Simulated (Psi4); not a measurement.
**Si4H10 (SMILES [SiH3][SiH]([SiH3])[SiH3]): BLYP/6-31G(d) (spherical functions)**

What is the vertical singlet–triplet gap of Si4H10 at BLYP/6-31G* (spherical functions)? 

Program for the calculation: Psi4 1.11.

4 further runs of the same task are left out: 3 that didn't finish, 1 set aside as unsound or not needed. Runs told in other sessions of the task aren't counted.

**1. The structure to begin with**

The species is Si4H10 (14 atoms), meant as a singlet with charge 0. As SMILES, `[SiH3][SiH]([SiH3])[SiH3]`. Geometry: relaxed at PBE0-D4/def2-TZVP.

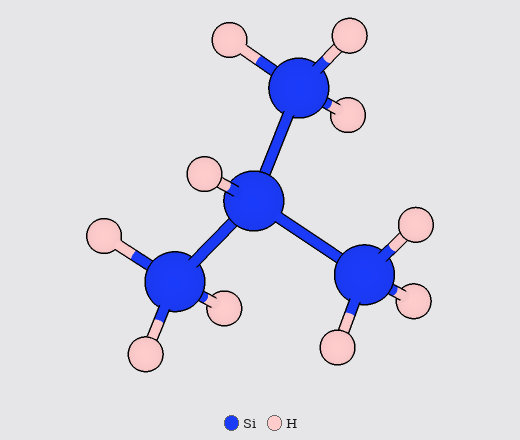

Viewed from a chosen angle; silicon blue, hydrogen pink.

**2. Energy and forces at BLYP/6-31G(d) (spherical functions)**

Input file h10si4_ase.py:

```python
import numpy as np
from ase.calculators.psi4 import Psi4
from ase import Atoms

a = Atoms(['Si', 'Si', 'Si', 'Si', 'H', 'H', 'H', 'H', 'H', 'H', 'H', 'H', 'H', 'H'], positions=[
    [-1.586600, 0.449770, -1.468220],
    [-0.437700, -0.033320, 0.509060],
    [1.124000, 1.651140, 0.941090],
    [0.660040, -2.085920, 0.297480],
    [-2.588800, -0.607930, -1.768740],
    [-2.287510, 1.758070, -1.365710],
    [-0.615640, 0.517850, -2.593590],
    [-1.409520, -0.107160, 1.639330],
    [2.091010, 1.722300, -0.187470],
    [1.875310, 1.366450, 2.193260],
    [0.452630, 2.971990, 1.075490],
    [1.404530, -2.417500, 1.542160],
    [1.628750, -2.008150, -0.829180],
    [-0.310500, -3.177580, 0.015050],
])
calc = Psi4(atoms=a, method='blyp', basis='6-31G*', memory='2200MB', num_threads=1, charge=0, multiplicity=1, label='h10si4')
calc.psi4.set_options({'puream': True, 'e_convergence': 1e-09, 'd_convergence': 1e-08, 'scf_type': 'pk', 'dft_radial_points': 99, 'dft_spherical_points': 590})
a.calc = calc

forces = a.get_forces()
print(f'energy: {a.get_potential_energy():.6f} eV')
print('forces / eV A^-1')
print(np.round(forces, 5))
```

The run is started by

```bash
$ python h10si4_ase.py
```

h10si4.dat:

```text
[...]
  Running in c1 symmetry.
[...]
  Nuclear repulsion =  328.836297667382325
[...]
  Multiplicity = 1
[...]
  Nalpha       = 33
  Nbeta        = 33
[...]
    Number of basis functions: 92
[...]
   @RKS iter   1: -1163.66812669133924   -4.71707e-01   4.39563e-03 ADIIS/DIIS
[...]
   @RKS iter  10: -1163.83386758305733   -2.27374e-12   2.02683e-09 DIIS
[...]
  @RKS Final Energy: -1163.83386758305733
   => Energetics <=
    Nuclear Repulsion Energy =            328.8362976673823255
    One-Electron Energy =               -2266.6347696922957766
    Two-Electron Energy =                 861.2806685427553930
    DFT Exchange-Correlation Energy =     -87.3160641008992826
    Empirical Dispersion Energy =           0.0000000000000000
    VV10 Nonlocal Energy =                  0.0000000000000000
    Total Energy =                      -1163.8338675830573266
[...]
 Multipole Moments:
 ------------------------------------------------------------------------------------
     Multipole            Electronic (a.u.)      Nuclear  (a.u.)        Total (a.u.)
 ------------------------------------------------------------------------------------
 L = 1.  Multiply by 2.5417464519 to convert [e a0] to [Debye]
 Dipole X            :         -0.7590113            0.7225915           -0.0364199
 Dipole Y            :         -0.0579453            0.0551368           -0.0028085
 Dipole Z            :          0.8826940           -0.8403281            0.0423660
 Magnitude           :                                                    0.0559390
[...]
  -Total Gradient:
     Atom            X                  Y                   Z
    ------   -----------------  -----------------  -----------------
       1        0.001261225056    -0.000254910314     0.000574815716
       2        0.000591163618     0.000044898745    -0.000683807526
       3       -0.000407313482    -0.000997253966    -0.000912074770
       4       -0.000121735106     0.001305336358    -0.000520544197
       5        0.002838233392     0.002327252916     0.001486178506
       6        0.002127114072    -0.003301849420     0.000528252675
       7       -0.001797594618    -0.000339462622     0.003323373909
       8        0.002676034618     0.000204001389    -0.003111187511
       9       -0.002807345926    -0.000798246915     0.002429932026
      10       -0.002395573461     0.000015038822    -0.003153442851
      11        0.000988120318    -0.003802974205    -0.000495631611
      12       -0.002198371279     0.001597043506    -0.002883912142
[...]
```

The script printed:

```text
energy: -31669.532639 eV
forces / eV A^-1
[[-0.06485  0.01311 -0.02956]
 [-0.0304  -0.00231  0.03516]
 [ 0.02094  0.05128  0.0469 ]
 [ 0.00626 -0.06712  0.02677]
 [-0.14595 -0.11967 -0.07642]
 [-0.10938  0.16979 -0.02716]
 [ 0.09244  0.01746 -0.17089]
 [-0.13761 -0.01049  0.15998]
 [ 0.14436  0.04105 -0.12495]
 [ 0.12319 -0.00077  0.16216]
 [-0.05081  0.19556  0.02549]
 [ 0.11304 -0.08212  0.1483 ]
 [ 0.13566 -0.03049 -0.13718]
 [-0.09689 -0.17498 -0.03852]]
```

Run time: 24 s. Hardware: 1 thread of Intel Xeon 6975P-C (Granite Rapids), shared host; peak memory 1.2 GiB.

**3. The triplet: a single-point energy at UBLYP/6-31G(d) (spherical functions)**

Input file h10si4.inp:

```
memory 2.2 GB

molecule {
  0 3
  Si    -2.99823947     0.84994212    -2.77453369
  Si    -0.82713312    -0.06296567     0.96198398
  Si     2.12405216     3.12020239     1.77840236
  Si     1.24729483    -3.94181752     0.56215573
  H     -4.89212299    -1.14882120    -3.34243419
  H     -4.32276741     3.32227081    -2.58081787
  H     -1.16339099     0.97859467    -4.90117478
  H     -2.66360677    -0.20250305     3.09788473
  H      3.95143622     3.25467530    -0.35426696
  H      3.54382230     2.58221626     4.14466072
  H      0.85534674     5.61624715     2.03238155
  H      2.65417703    -4.56841291     2.91426004
  H      3.07789143    -3.79485352    -1.56692311
  H     -0.58675996    -6.00475594     0.02844038
  units au
  symmetry c1
}

set globals {
  basis                6-31G*
  reference            uks
  puream               true
  e_convergence        1e-09
  d_convergence        1e-08
  scf_type             pk
  dft_radial_points    99
  dft_spherical_points 590
  maxiter              100
}

energy_value, wavefunction = energy("blyp", return_wfn=True)
oeprop(wavefunction, "WIBERG_LOWDIN_INDICES", "LOWDIN_CHARGES", "MULLIKEN_CHARGES", title="BLYP")
print_variables()
```

The run is started by

```bash
$ psi4 -n 1 h10si4.inp h10si4.out
```

h10si4.out:

```text
[...]
  Running in c1 symmetry.
[...]
  Nuclear repulsion =  328.836297863408276
[...]
  Multiplicity = 3
[...]
  Nalpha       = 34
  Nbeta        = 32
[...]
    Number of basis functions: 92
[...]
   @UKS iter   1: -1163.44976071864903   -2.53341e-01   4.35814e-03 ADIIS/DIIS
[...]
   @UKS iter  28: -1163.61800629074787   -1.13687e-12   8.14527e-09 DIIS
[...]
   @S^2 Observed:                2.002984846E+00
[...]
  @UKS Final Energy: -1163.61800629074787
   => Energetics <=
    Nuclear Repulsion Energy =            328.8362978634082765
    One-Electron Energy =               -2265.6330522102480245
    Two-Electron Energy =                 860.4576538060457551
    DFT Exchange-Correlation Energy =     -87.2789057499537080
    Empirical Dispersion Energy =           0.0000000000000000
    VV10 Nonlocal Energy =                  0.0000000000000000
    Total Energy =                      -1163.6180062907478714
  UHF NO Occupations:
  HONO-2 :   32  A 1.9994339
  HONO-1 :   33  A 1.0000000
[...]
 Multipole Moments:
 ------------------------------------------------------------------------------------
     Multipole            Electronic (a.u.)      Nuclear  (a.u.)        Total (a.u.)
 ------------------------------------------------------------------------------------
 L = 1.  Multiply by 2.5417464519 to convert [e a0] to [Debye]
 Dipole X            :         -0.6649922            0.7225915            0.0575992
 Dipole Y            :          0.0288667            0.0551368            0.0840035
 Dipole Z            :          0.8886972           -0.8403281            0.0483691
 Magnitude           :                                                    0.1127557
[...]
  Mulliken Charges: (a.u.)
   Center  Symbol    Alpha    Beta     Spin     Total
       1    SI     7.21395  6.70476  0.50920  0.08129
       2    SI     7.41568  6.67302  0.74266 -0.08870
       3    SI     6.92004  6.93945 -0.01941  0.14051
       4    SI     7.21210  6.70655  0.50555  0.08135
       5     H     0.50392  0.51522 -0.01131 -0.01914
       6     H     0.57404  0.45060  0.12344 -0.02464
       7     H     0.51146  0.50971  0.00176 -0.02117
       8     H     0.49646  0.50708 -0.01062 -0.00354
       9     H     0.52160  0.51259  0.00902 -0.03419
      10     H     0.52070  0.50252  0.01819 -0.02322
      11     H     0.52055  0.50291  0.01764 -0.02346
[...]
```

Run time: 59 s. Hardware: 1 thread of Intel Xeon 6975P-C (Granite Rapids), shared host; peak memory 1.2 GiB.

**4. Summary of results**

Level: BLYP/6-31G* (spherical functions).

```
                                        quantity           value
                           singlet: total energy  -1163.83387 Eh
                          singlet: dipole moment          0.14 D
                            singlet: HOMO energy        -6.69 eV
                            singlet: LUMO energy        -0.52 eV
                          singlet: HOMO–LUMO gap         6.17 eV
               singlet: largest force on an atom      0.211 eV/Å
                           triplet: total energy  -1163.61801 Eh
                          triplet: dipole moment          0.29 D
     triplet: HOMO energy (highest over α and β)        -1.14 eV
                                   triplet: ⟨S²⟩           2.003
vertical energy of the triplet above the singlet        5.874 eV
```

In words: At this shape the triplet lies 5.87 eV (135 kcal/mol) above the singlet.
